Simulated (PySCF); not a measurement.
## Electronic structure of C$_{3}$H$_{6}$AlBrO (SMILES C=[CH][Al]([Br])[O]C) in real space

| atom | x (Å) | y (Å) | z (Å) |
| --- | --- | --- | --- |
| C | 2.8653 | 0.2194 | 0.4471 |
| C | 1.5849 | 0.5690 | 0.5279 |
| Al | 0.1777 | -0.5535 | -0.2780 |
| Br | 0.7893 | -2.3913 | -1.4415 |
| O | -1.4214 | -0.2043 | -0.1262 |
| C | -2.7735 | 0.1219 | 0.0342 |
| H | 3.1780 | -0.6814 | -0.0647 |
| H | 3.6643 | 0.8059 | 0.8820 |
| H | 1.3284 | 1.4857 | 1.0558 |
| H | -3.3994 | -0.6638 | -0.3936 |
| H | -3.0047 | 0.2260 | 1.0964 |
| H | -2.9877 | 1.0656 | -0.4712 |

Geometry: GFN2-xTB.

Method: CAM-B3LYP/def2-SVPD, SCF density, gas phase in PySCF 2.14.0.

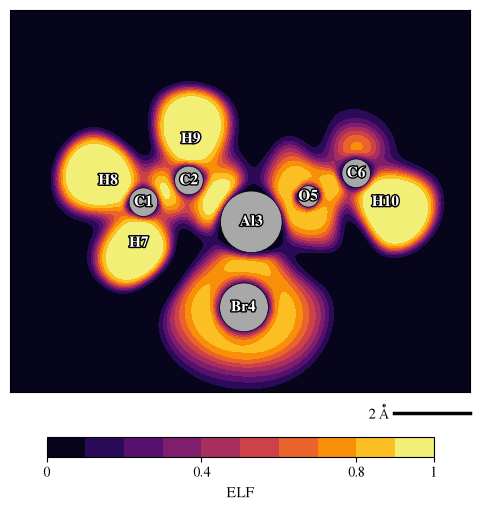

Figure 1. ELF on the plane of atoms Br4, Al3 and O5. Grey discs cover the atomic cores.

Describe what can be read from this map.

The section cuts through C, Al, Br, O and H sites.
C–C (1.33 Å): the ELF peaks at about 0.95 between the atoms; a multiple bond.
C–O (1.40 Å): the ELF peaks at about 0.90 between the atoms, as expected for a shared but strongly polarised pair.
Al–O (1.64 Å): the ELF peaks at about 0.85 in the valence shell of O, 0.6 Å from its nucleus, and is about 0.30 at the midpoint.
C–Al (1.97 Å): the ELF peaks at about 0.95 between the atoms, as expected for a shared but strongly polarised pair.
Al–Br (2.26 Å): the ELF peaks at about 0.85 in the valence shell of Br, 1.1 Å from its nucleus, and is about 0.85 at the midpoint.
The ELF also peaks beside Br4 and O5, away from the bonds: lone-pair regions.

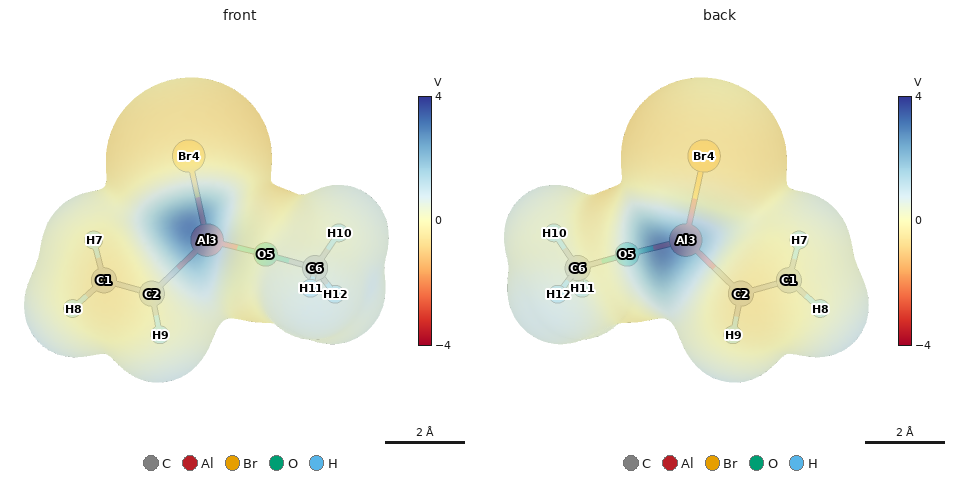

Figure 2. The electrostatic potential painted on the density surface at 0.002 e/bohr³, seen from the front and from behind; the colour scale runs from red (negative) to blue (positive).

Which sites attract a positive test charge, and which a negative one?

A positive charge is drawn to the negative regions and a negative charge to the positive ones. The most negative region (about −0.7 V, or −16 kcal/mol for a unit charge) lies over Br4, the most positive (about +3.0 V, or +69 kcal/mol for a unit charge) over Al3.

How polar is the molecule by this calculation?

Its dipole moment is 2.25 D.

Timing: the TDDFT CAM-B3LYP/def2-SVPD run behind this (12 atoms in its input) took 49 s (wall time) on one thread of Arm Neoverse V2, with a peak memory of 0.9 GiB. The host was shared with other jobs.
